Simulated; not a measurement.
# BAs (honeycomb bilayer): the gap up the ladder of methods

Which level of theory is worth its cost for the gap of BAs (honeycomb bilayer)?

Program: an electronic-structure code. Level of theory: density functionals, hybrids and G0W0, plane waves, PAW. Results are calculated unless marked as measured.

In doubt: masses and optical values from hybrid runs of this build are listed as unsure (step 6), which bears on the screening that GW takes from such a start.

## Step 1: The starting structure

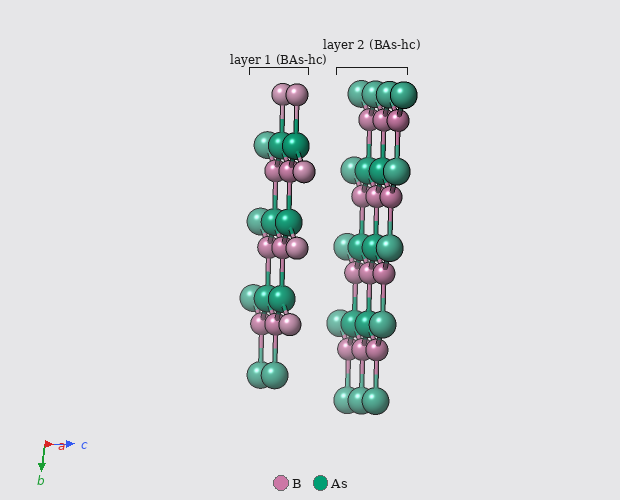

The cell as given, from the side, with the c axis across the page (boron pink, arsenic teal). 2×3×1 cells are drawn. Some periodic images of atoms are drawn too.

The cell holds 4 atoms: 2 B and 2 As. Its edges and angles: a = 3.371 Å, b = 3.371 Å, c = 30.500 Å, α = 90.0°, β = 90.0°, γ = 120.0°. Regions: layer 1 (BAs-hc), 2 atoms (1 B and 1 As); layer 2 (BAs-hc), 2 atoms (1 B and 1 As). Vacuum lies along c.

The structure was relaxed with PBE-D3(BJ). The runs that relaxed it are not among those shown. The Coulomb interaction is cut off across the vacuum.

## Step 2: PBE on the 6×6×1 mesh

The cheap functional maps the bands first; the places of the edges decide which points the dearer methods must see.

This step: DFT, PBE, plane waves, PAW; PAW set soft_1.

input.yaml reads:

```yaml
crystal:
  lattice:
    - [3.371343881, 0.0, 0.0]
    - [-1.6856719405, 2.9196694459, 0.0]
    - [0.0, 0.0, 30.5]
  atoms:
    - { symbol: B, position: [0.3333333333, 0.6666666667, 0.4413039236] }
    - { symbol: As, position: [0.6666666667, 0.3333333333, 0.4398083649] }
    - { symbol: B, position: [0.0, 0.0, 0.5601916351] }
    - { symbol: As, position: [0.3333333333, 0.6666666667, 0.5584860113] }
  periodic: [true, true, false]
kpoints:
  mp_grid: { grid: [6, 6, 1] }
  band_path:
    path:
      - [0, 0, 0]
      - [0.5, 0, 0]
      - [0.3333333333333, 0.3333333333333, 0]
      - [0, 0, 0]
    npoints: 10
hamiltonian:
  xc: pbe
  pseudopotentials: { kind: paw, paw: { folder: soft_1 } }
scf:
  occupations: { method: fermi_dirac, width: 0.02 }
  n_extra_bands: 5
output:
  eigenvalues: true
  write_density: true
  write_potential: true
  elf: true
  volumetric_format: npy
```

On the command line:

```
dft run input.yaml --threads 4 --pin off --max-ram 17510MiB --backend cpu --events-out ev --progress --plain --runs-dir out
```

Numbers of over 12 decimals in the logs are rounded to 6 here.

What it wrote:

```text
scf.n_extra_bands = 5 over 18 filled bands (N_el = 36.0): the run solves 23 bands
Engine: dft, aarch64-unknown-linux-gnu
Pseudopotentials: kind: paw
Pseudopotential: B, paw, valence charge 3, recommended cutoff 420 eV (normal), soft_1/B.paw
Pseudopotential: As, paw, valence charge 15, recommended cutoff 420 eV (normal), soft_1/As.paw
Functional definition: PBE
  parameter kappa = 0.804
  parameter beta = 0.066725
  exchange = pbe_x(kappa = kappa, mu = beta*pi^2/3)
  correlation = pbe_c(beta = beta)
Crystal: 4 atoms, lattice volume = 300.218 Å³
Basis set: ecut = 420 eV, 5897 PW (Γ)
Bands: 23, of which v1, the nominal top of the filled ones, is band 18 counted from 1 (17 counted from 0)
Symmetry: 6 space group operations
Space group: P3m1 (ITA 156), of the structure as read, at distance tolerance 6.7e-5 Å
k-points: 7 of 36 (time reversal used)
Non-local potential: B, projectors of the file, l = 0: 2, l = 1: 2, l = 2: 1
Non-local potential: As, projectors of the file, l = 0: 2, l = 1: 2, l = 2: 3, l = 3: 1
PAW form: soft (Blöchl's): semilocal exchange-correlation on the pseudo side does not see the compensation charge
PAW one-centre angular grid: B, 110 points (default); XC on 64 Gauss nodes
PAW one-centre angular grid: As, 590 points (default); XC on 64 Gauss nodes
Initial density: superposition of atomic densities (neutral atoms: chi_scale 0, normalization atom)
Initial wavefunctions: pseudopotential atomic-orbital guess
Functional: x = pbe(κ = 0.804, μ = 0.219515), c = pbe(β = 0.066725)
SCF iter   1: F=—  HF=-10023.929021 eV  |F-HF|=—  |Δ(HF+E_count)|=         —  Δρ=3.38e-2  dr2=4.88e0  ethr=3.10e-3  ⟨swp⟩=11.3  Hψ=1085  notcnv=0
preconditioner: auto → LDOS  [insulator: Δε(μ)=0.162 eV  Ē_g=10.416 eV  σ=0.020 eV  W_gap=0.97  n_scr=18 (ndim 8)  ℏωp=8.6 eV  f_vac=0.730  D(μ)=0.19/eV (n_scr^D=2)  ε∞_Penn≈1.7  β→1.0]
SCF iter   2: F=—  HF=-10024.687562 eV  |F-HF|=—  |Δ(HF+E_count)|=   7.59e-1  Δρ=3.56e-2  dr2=6.16e0  ethr=3.10e-3  ⟨swp⟩=5.3  Hψ=455  notcnv=0  defer=6
preconditioner: auto → Resta (q_TF=auto, 1.916 Å⁻¹)  ε∞=1.7  [insulator: Δε(μ)=1.112 eV  Ē_g=9.957 eV  σ=0.020 eV  W_gap=1.00  n_scr=18 (ndim 8)  ℏωp=8.6 eV  f_vac=0.744  D(μ)=0.00/eV (n_scr^D=0)  ε∞_Penn≈1.7  vacuum switching on, ρ_ref=7.2e-3 e/Å³  β→0.5]
SCF iter   3: F=—  HF=-10022.687011 eV  |F-HF|=—  |Δ(HF+E_count)|=    2.00e0  Δρ=6.95e-3  dr2=2.49e-1  ethr=3.10e-3  ⟨swp⟩=4.4  Hψ=385  notcnv=0  defer=6
SCF iter   4: F=—  HF=-10022.660627 eV  |F-HF|=—  |Δ(HF+E_count)|=   2.64e-2  Δρ=3.19e-3  dr2=1.23e-1  ethr=6.92e-4  ⟨swp⟩=3.7  Hψ=343  notcnv=0  defer=7
SCF iter   5: F=—  HF=-10022.646680 eV  |F-HF|=—  |Δ(HF+E_count)|=   1.39e-2  Δρ=1.24e-3  dr2=1.05e-2  ethr=3.41e-4  ⟨swp⟩=3.9  Hψ=316  notcnv=0  defer=6
SCF iter   6: F=—  HF=-10022.645156 eV  |F-HF|=—  |Δ(HF+E_count)|=   1.52e-3  Δρ=5.14e-4  dr2=2.22e-3  ethr=2.93e-5  ⟨swp⟩=3.1  Hψ=298  notcnv=0  defer=6
SCF iter   7: F=—  HF=-10022.644776 eV  |F-HF|=—  |Δ(HF+E_count)|=   3.80e-4  Δρ=1.66e-4  dr2=2.12e-4  ethr=6.16e-6  ⟨swp⟩=2.6  Hψ=238  notcnv=0  defer=6
SCF iter   8: F=—  HF=-10022.644763 eV  |F-HF|=—  |Δ(HF+E_count)|=   1.31e-5  Δρ=4.46e-5  dr2=1.63e-5  ethr=5.90e-7  ⟨swp⟩=3.3  Hψ=283  notcnv=0  defer=6
SCF iter   9: F=—  HF=-10022.644762 eV  |F-HF|=—  |Δ(HF+E_count)|=   6.68e-7  Δρ=1.36e-5  dr2=1.94e-6  ethr=4.52e-8  ⟨swp⟩=3.9  Hψ=338  notcnv=0  defer=6
SCF iter  10: F=—  HF=-10022.644762 eV  |F-HF|=—  |Δ(HF+E_count)|=   7.19e-8  Δρ=5.72e-6  dr2=1.53e-7  ethr=5.39e-9  ⟨swp⟩=2.6  Hψ=209  notcnv=0  defer=6
SCF iter  11: F=-10022.644762 eV  HF=-10022.644762 eV  |F-HF|=2.27e-9  |Δ(HF+E_count)|=   9.35e-9  Δρ=1.17e-6  dr2=5.72e-9  ethr=2.78e-10  ⟨swp⟩=14.3  Hψ=777  notcnv=0
SCF 1 converged in 11 iterations: F = -10022.644762 eV  dr2 = 5.72e-9
[...]
NSCF: frozen V_eff on 31 k-points
WARN: The output density's exchange-correlation potential varies sharply where the density is thin. Do not read a vacuum level from v_tot or v_xc, or from such a field of the output density. On a cell that repeats whose density bears no net charge and no dipole along the vacuum's axis use v_es (v_loc + v_h of the components); under efield.dipole_correction with no amplitude use v_es + v_field, which holds any externa [...]
SCF converged after 11 iterations
Free energy (F): -10022.644762 eV
Harris-Foulkes:  -10022.644762 eV  (|F-HF|=2.27e-9)
Internal energy: -10022.644762 eV  (E = F + TS)
E sigma→0 (E₀):  -10022.644762 eV
Entropy (-TS):   -0.000000 eV (-0.000 meV/atom)
Fermi energy:    -4.616904 eV
--- Per-component energies (eV) ---
  E_band       = -985.083733
  E_kinetic    = 289.471786
  E_local      = -69912.492503  (includes V_loc(G=0)·N_el)
  E_nonlocal   = -768.150642
  E_hartree    = 34929.460951
  E_xc         = -203.856154
  E_vxc        = -221.260566  (∫ρ·V_xc dr)
  E_paw        = -4184.404869  (= ΣΔE_a)
  E_vpaw       = -231.571649  (= ΣTr[D̂ρ^β])
  E_aug_tail   = 0.000002  (compensation charges beyond the density's cutoff)
  E_ewald      = 29827.326667
  E_smearing   = -0.000000  (= −TS)
  E_closure    = 0.000000  (closes the sum)
  Σ components = -10022.644762   (vs F -10022.644762, Δ=0.00e0)
--- Band table (eV; the first three rows and the last of 7) ---
  k-point 0: bands = [... 14 lower, -6.5882, -6.5882, -6.3188, -6.3188, -1.2925 (-1.2926°), -1.1478 (-1.1480°), -0.9049 (-0.9050°), -0.5522, ... 1 higher]
  k-point 1: bands = [... 14 lower, -8.3274, -7.7345, -7.2988, -7.0187, -1.4128 (-1.4128°), -1.0708 (-1.0707°), -0.7283 (-0.7285°), -0.1144, ... 1 higher]
  k-point 2: bands = [... 14 lower, -8.2924, -8.0052, -7.8730, -6.5679, -2.3483, -2.1023, -1.7948, -1.1888, ... 1 higher]
  k-point 6: bands = [... 14 lower, -11.1016, -10.8319, -5.4007, -4.8771, -4.3567, -3.7359, 1.1884, 1.6420, ... 1 higher]
  ° read free of the cell's end (the report's vacuum.weakly_bound_levels)
```

The job ended after 4.5 s (4 threads of Arm Neoverse V1, shared host; peak memory 0.56 GiB; 17 s of CPU time).

The column dr2 measures how far the density is from self-consistency, as an energy; F and HF (Harris–Foulkes) agree once it is small.

Numbers from this step:

```
filled bands                    : 18
gap                             : 0.5204 eV
valence top at                  : K
conduction bottom at            : K
least direct gap                : 0.5204 eV
cell height                     : 30.50 Å
thickness between outer atoms   : 3.672 Å
ionisation potential (top face) : 4.753 eV
electron affinity (top face)    : 4.232 eV
```

The gap is direct, at (0.333, 0.333, 0.000).

## Step 3: PBE+SOC on the 6×6×1 mesh

Spin-orbit coupling can split or shift the edges; a non-collinear run measures by how much.

This step: DFT, PBE with spin-orbit coupling, plane waves, PAW; PAW set soft_1.

input.yaml reads:

```yaml
crystal:
  lattice:
    - [3.371343881, 0.0, 0.0]
    - [-1.6856719405, 2.9196694459, 0.0]
    - [0.0, 0.0, 30.5]
  atoms:
    - { symbol: B, position: [0.3333333333, 0.6666666667, 0.4413039236] }
    - { symbol: As, position: [0.6666666667, 0.3333333333, 0.4398083649] }
    - { symbol: B, position: [0.0, 0.0, 0.5601916351] }
    - { symbol: As, position: [0.3333333333, 0.6666666667, 0.5584860113] }
  periodic: [true, true, false]
kpoints:
  mp_grid: { grid: [6, 6, 1] }
  band_path:
    path: [[0.0, 0.0, 0.0], [0.5, 0.0, 0.0], [0.3333333333, 0.3333333333, 0.0]]
    npoints: 1
hamiltonian:
  xc: pbe
  pseudopotentials: { kind: paw_fr, paw: { folder: soft_1 } }
scf:
  occupations: { method: fermi_dirac, width: 0.02 }
  n_extra_bands: 10
magnetization:
  noncollinear: true
  spin_orbit: true
output:
  eigenvalues: true
```

What it wrote:

```text
[...]
non-collinear run that drives no moment, with spin-orbit: no starting moment large enough to seed its density (crystal.atoms[].spin), no starting occupations that ask for one, no magnetisation constraint and no magnetic field, so the semilocal B_xc is pinned to zero
Crystal: 4 atoms, lattice volume = 300.218 Å³
Basis set: ecut = 420 eV, 5897 PW (Γ)
Bands: 46, of which v1, the nominal top of the filled ones, is band 36 counted from 1 (35 counted from 0)
Symmetry: 6 space group operations + 6 with time reversal
[...]
k-points: 7 of 36 (time reversal used)
Projection manifold: j_resolved (fully-relativistic pseudo-atomic orbitals)
[...]
SCF iter   1: F=—  HF=-10024.180335 eV  |F-HF|=—  |Δ(HF+E_count)|=         —  Δρ=3.37e-2  dr2=4.84e0  dr2_m=0.00e0 (ungated)  ethr=3.10e-3  |M|=0.00e0 ∫|m|=0.00e0 μB  |m|>n=0.0e0 m-floor=0.0e0 τ_xc=0.0e0  β_m=1.00  ⟨swp⟩=22.4  Hψ=2538  notcnv=0
[...]
site 2: m = (+0.0000, +0.0000, +0.0000) μB, |m| = 0.0000 μB  (R = 0.80 Å)
  site 3: m = (+0.0000, +0.0000, +0.0000) μB, |m| = 0.0000 μB  (R = 0.80 Å)
Free energy (F): -10022.897372 eV
[...]
Internal energy: -10022.897372 eV  (E = F + TS)
E sigma→0 (E₀):  -10022.897372 eV
Entropy (-TS):   -0.000000 eV (-0.000 meV/atom)
Fermi energy:    -4.617072 eV
[...]
--- Band table (eV; the first three rows and the last of 7) ---
  k-point 0: bands = [... 32 lower, -6.3906, -6.3906, -6.2472, -6.2472, -1.2913 (-1.2913°), -1.2913 (-1.2913°), -1.1467 (-1.1469°), -1.1467 (-1.1469°), ... 6 higher]
  k-point 1: bands = [... 32 lower, -7.2938, -7.2929, -7.0133, -7.0132, -1.4131 (-1.4131°), -1.4106 (-1.4106°), -1.0703 (-1.0703°), -1.0691 (-1.0691°), ... 6 higher]
  k-point 2: bands = [... 32 lower, -7.8613, -7.8589, -6.5659, -6.5651, -2.3599, -2.3359, -2.1064, -2.0965, ... 6 higher]
  k-point 6: bands = [... 32 lower, -5.4013, -5.4011, -4.8791, -4.8765, -4.3578, -4.3549, -3.7370, -3.7349, ... 6 higher]
  ° read free of the cell's end (the report's vacuum.weakly_bound_levels)
[key lines of the parts left out:]
SCF converged after 10 iterations
Magnetization: |M| = 0.0000 μB,  M = (+0.0000, +0.0000, +0.0000) μB
```

Elapsed: 15 s, on 4 threads; peak memory 1.4 GiB; 57 s of CPU time.

Numbers from this step:

| Property | Result |
| --- | --- |
| gap | 0.5187 eV |
| valence top at | K |
| conduction bottom at | K |
| least direct gap | 0.5187 eV |
| cell height | 30.50 Å |
| thickness between outer atoms | 3.672 Å |
| ionisation potential (top face) | 4.752 eV |
| electron affinity (top face) | 4.233 eV |

The gap is that of PBE.

## Step 4: HSE06 on the 6×6×1 mesh

HSE06 mixes in a quarter of exact exchange at short range. Exchange couples all pairs of k points, which makes a full band path dear, so levels are read on the mesh and at chosen points.

This step: DFT, HSE06, plane waves, PAW; PAW set soft_1.

input.yaml, the sections that differ from step 3:

```yaml
hamiltonian:
  xc: hse06
  pseudopotentials: { kind: paw, paw: { folder: soft_1 } }
scf:
  occupations: { method: fixed }
  n_extra_bands: 5
# crystal, kpoints, output: as in step 3
# magnetization: removed
```

What it wrote:

```text
[...]
davidson cushion auto → on  (no smearing: the cushion is to keep the highest requested band from converging to the state above it; pin scf.eigensolver.cushion to override)
Crystal: 4 atoms, lattice volume = 300.218 Å³
Basis set: ecut = 420 eV, 5897 PW (Γ)
Bands: 23, of which v1, the nominal top of the filled ones, is band 18 counted from 1 (17 counted from 0)
[... 1 set-up line as in the run before ...]
[...]
k-points: 7 of 36 (time reversal used)
[...]
k-point 0: bands = [... 14 lower, -7.2691, -7.2691, -6.9991, -6.9991, -1.0758, -0.5946, -0.4675, -0.2322, ... 1 higher]
  k-point 1: bands = [... 14 lower, -9.1504, -8.4663, -8.0293, -7.7467, -0.9498, -0.6317, -0.5353, 0.0229, ... 1 higher]
  k-point 2: bands = [... 14 lower, -9.1140, -8.8227, -8.5717, -7.1071, -1.9999, -1.7564, -1.4013, -0.7408, ... 1 higher]
  k-point 6: bands = [... 14 lower, -12.1537, -11.8840, -5.6965, -5.2094, -4.2693, -3.6246, 1.5386, 1.9317, ... 1 higher]
  the weakly bound empty levels are not read free of the cell's end (exact_exchange)
[key lines of the parts left out:]
Free energy (F): -10025.200292 eV
Fermi energy:    -5.209421 eV
```

Elapsed: 68 s, on 4 threads; peak memory 3.7 GiB.

Numbers from this step:

```
gap                             : 0.9401 eV
valence top at                  : K
conduction bottom at            : K
least direct gap                : 0.9401 eV
ionisation potential (top face) : 5.077 eV
electron affinity (top face)    : 4.137 eV
```

The gap stands +0.42 eV against PBE.

## Step 5: G0W0@PBE, 6×6×1 mesh, 442 empty bands, screening to 75 eV, PAW set soft_1 files

G0W0 replaces the xc potential by the self-energy, built once from these orbitals. Only a window of levels is corrected, while the sums run over the empty bands that the input names. This step takes PAW set soft_1 files.

This step: G0W0 on PBE, plane waves, PAW; PAW set soft_1.

Edit input.yaml of step 4 so:

```diff
@@ -13,7 +13,4 @@
   mp_grid: { grid: [6, 6, 1] }
-  band_path:
-    path: [[0.0, 0.0, 0.0], [0.5, 0.0, 0.0], [0.3333333333, 0.3333333333, 0.0]]
-    npoints: 1
 hamiltonian:
-  xc: hse06
+  xc: pbe
   pseudopotentials: { kind: paw, paw: { folder: soft_1 } }
@@ -21,4 +18,8 @@
   occupations: { method: fixed }
-  n_extra_bands: 5
-output:
-  eigenvalues: true
+  convergence: { dr2_threshold: 1.0e-10 }
+gw:
+  n_empty_bands: 442
+  ecut_chi: 75.0
+  qp_bands: [v2, c2]
+  qp_kpoints: band_edges
+  screening: { model: contour_deformation }
```

What it wrote:

```text
[...]
Crystal: 4 atoms, lattice volume = 300.218 Å³
Basis set: ecut = 420 eV, 5897 PW (Γ)
Bands: 22, of which v1, the nominal top of the filled ones, is band 18 counted from 1 (17 counted from 0)
[... 1 set-up line as in the run before ...]
[...]
k-points: 7 of 36 (time reversal used)
[...]
3    18     -5.7607   -13.3878     1.0648   -12.0278  0.6453    -6.0715    -6.0560  root
[...]
6    17     -5.4008   -12.8815     0.4389   -12.2048  0.6598    -5.6472    -5.6386  root
     6    18     -4.8771   -13.6869     0.6950   -12.6986  0.6593    -5.1853    -5.1703  root
     6    19     -4.3568    -7.8016    -3.1144   -11.0913  0.6506    -4.1774    -4.1815  root
     6    20     -3.7359    -8.6604    -3.1005   -11.9229  0.6548    -3.5706    -3.5740  root
[key lines of the parts left out:]
SCF converged after 12 iterations
Free energy (F): -10022.644762 eV
Fermi energy:    -4.877061 eV
```

Wall time 4.4 min (4 threads); peak memory 4.1 GiB.

This step gave:

```
bands summed                                 : 460
plane waves in the screening matrix          : 469
G0W0 gap on the mesh                         : 0.9888 eV
k of the valence top                         : 0.3333, 0.3333, 0
k of the conduction bottom                   : 0.3333, 0.3333, 0
starting gap on the mesh                     : 0.5203 eV
least direct G0W0 gap on the computed points : 0.9888 eV
```

The gap on the mesh goes from 0.52 eV to 0.99 eV, a correction of +0.47 eV. Between the two edge states, bare exchange in place of the xc potential would open the gap by 4.28 eV, and correlation takes back 3.81 eV.

## Step 6: G0W0@HSE06, 6×6×1 mesh, 205 empty bands, screening to 45 eV, PAW set soft_1 files

The same correction from a different start measures what one shot leaves open. Bands and cutoff are not those of the step before, so part of the change comes from them.

This step: G0W0 on HSE06, plane waves, PAW; PAW set soft_1.

Edit input.yaml of step 5 so:

```diff
@@ -14,3 +14,3 @@
 hamiltonian:
-  xc: pbe
+  xc: hse06
   pseudopotentials: { kind: paw, paw: { folder: soft_1 } }
@@ -18,6 +18,5 @@
   occupations: { method: fixed }
-  convergence: { dr2_threshold: 1.0e-10 }
 gw:
-  n_empty_bands: 442
-  ecut_chi: 75.0
+  n_empty_bands: 205
+  ecut_chi: 45
   qp_bands: [v2, c2]
```

What it wrote:

```text
[...]
Crystal: 4 atoms, lattice volume = 300.218 Å³
Basis set: ecut = 420 eV, 5897 PW (Γ)
Bands: 22, of which v1, the nominal top of the filled ones, is band 18 counted from 1 (17 counted from 0)
[... 1 set-up line as in the run before ...]
[...]
k-points: 7 of 36 (time reversal used)
[...]
1    19     -0.9497    -8.4846    -4.0226   -13.0197  0.7105    -0.4165    -0.4373  root
     1    20     -0.6318    -5.4948    -3.2450    -9.0027  0.7440    -0.3648    -0.3689  root
[...]
6    17     -5.6965   -12.9696     0.6069   -12.4070  0.7227    -5.6524    -5.6522  root
     6    18     -5.2095   -13.7052     0.8453   -12.8857  0.7232    -5.1837    -5.1837  root
     6    19     -4.2692    -7.5087    -2.8326   -10.6962  0.7155    -3.9067    -3.9143  root
     6    20     -3.6246    -8.2721    -2.8061   -11.4395  0.7185    -3.2555    -3.2632  root
[key lines of the parts left out:]
Free energy (F): -10025.200292 eV
Fermi energy:    -5.209484 eV
```

Wall time 4.2 min (4 threads); peak memory 3.7 GiB.

This step gave:

| Item | Value |
| --- | --- |
| bands summed | 223 |
| plane waves in the screening matrix | 195 |
| G0W0 gap on the mesh | 1.269 eV |
| k of the valence top | 0.3333, 0.3333, 0 |
| k of the conduction bottom | 0.3333, 0.3333, 0 |
| starting gap on the mesh | 0.9403 eV |
| least direct G0W0 gap on the computed points | 1.269 eV |

Against the run with 6×6×1 mesh, 442 empty bands, screening to 75 eV, PAW set soft_1 files on PBE, the gap moves by +0.28 eV, while the start moved by +0.42 eV.

## Step 7: All levels together

Times are wall times on 4 threads of Arm Neoverse V1, shared host, good to a factor of about two. G0W0 rows are gaps on the mesh, lowered by the amount that the mesh misses the start's edges, a rough step that assumes the same correction there, and left as they are where G0W0 moved an edge. Each GW time includes its own self-consistent start, and the row with a band path holds that path's cost.

| level | mesh | empty bands, cutoff | gap (eV) | least direct gap (eV) | time |
| --- | --- | --- | --- | --- | --- |
| PBE | 6×6×1 | - | 0.52 | 0.52 | 4.5 s |
| PBE+SOC | 6×6×1 | - | 0.52 | 0.52 | 15 s |
| HSE06 | 6×6×1 | - | 0.94 | 0.94 | 68 s |
| G0W0@PBE | 6×6×1 | 442, 75 eV | 0.99 | - | 4.4 min |
| G0W0@HSE06 | 6×6×1 | 205, 45 eV | 1.27 | - | 4.2 min |

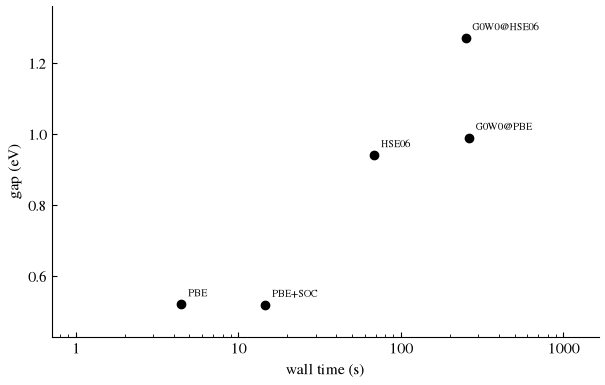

Gap against wall time for each level.

## Step 8: Results

```yaml
pbe: 0.52 eV
pbe_soc: 0.52 eV
hse06: 0.94 eV
g0w0_pbe: 0.99 eV (460 bands)
g0w0_hse06: 1.27 eV (223 bands)
how_g0w0_is_read: gap on the mesh, lowered by the amount that the mesh misses the start's edges, a rough step that assumes the same correction there
known_limits: not at the basis limit; coarse mesh for a sheet; no spin-orbit coupling
```

What this shows: The lowest rung within 0.25 eV of G0W0@PBE is HSE06 (0.94 eV), though that yardstick moves with the start of G0W0. Of the functionals, HSE06 lies nearest G0W0@PBE (−0.05 eV), at 0.26 times its time. The G0W0 values span 0.28 eV over their starting points, which themselves span 0.42 eV; the highest and lowest are at different counts of bands, so the spread is not like for like. Spin-orbit coupling changes the PBE gap by −0.002 eV; only rows marked SOC hold it. The G0W0 rows differ in bands and cutoff, so their differences hold a basis part of either sign. Bands and cutoff are finite, so the gap is not at the basis limit. The miss can reach some tenths of an eV and take either sign; the mesh is an error of its own. The mesh in the plane is coarse for a sheet; gap and any exciton binding can still move on denser ones.

[Paths, hosts, dates, memory and timing lines, banners, echoed tables and standing remarks are left out of the program output.]

[Logs are printed without paths, hosts, clocks, repeated set-up lines and the standing remarks that a program may print on its own settings, such as how far it seeks lower states.]

[Runs of the session that timed out or met a known fault of the program may be left out.]

[Cells called generated may have been cut or substituted from an entry of the Crystallography Open Database or the Materials Project.]

[Hosts, paths, dates, database ids (printed as entryN), source tags and the programs' standing remarks are cut or masked in the printed files.]
